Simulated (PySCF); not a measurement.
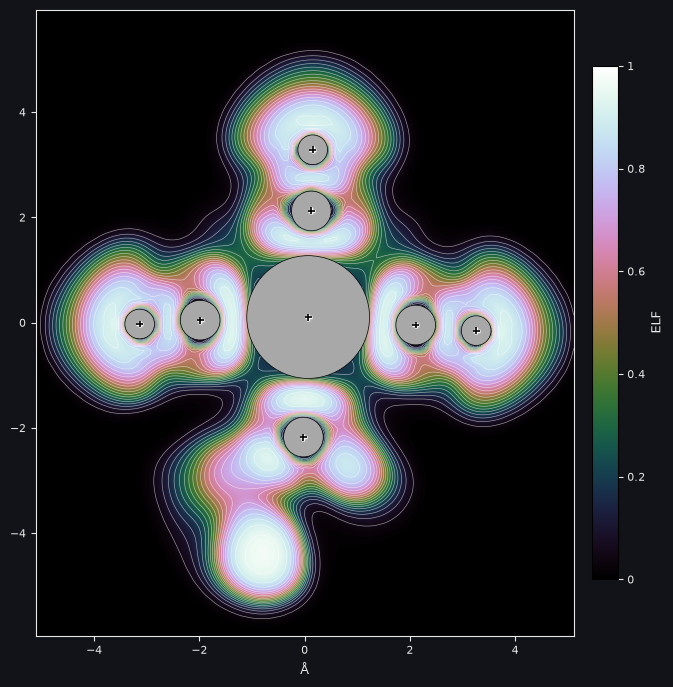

The electron localisation function on a plane through atoms (crosses mark nuclei in the plane; grey discs cover the cores).

The calculation used PBE0/def2-SVPD, SCF density, gas phase, scalar-relativistic core potentials on the heavy atoms in PySCF.

Candidates:
A. C5H8S2Si
B. C7H3O5W (charge −1)
C. GeH12Si4

Question: Which system is this?

Answer: Candidate B: C7H3O5W on the plane of atoms C2, W1 and C13, which holds W, C and O. C–O (1.16 Å): the ELF peaks at about 0.90 between the atoms: a short, multiple covalent bond. C–W (2.02 Å): the ELF peaks at about 0.90 in the valence shell of C, 0.6 Å from its nucleus, and is about 0.20 at the midpoint.

Cost: 3 timed runs behind this (TDDFT PBE0/def2-SVPD; inputs of 16 to 17 atoms) needed 61 s to 2.7 min of wall time each, on one thread of Arm Neoverse V1 or Arm Neoverse V2. The hosts were shared with other jobs.
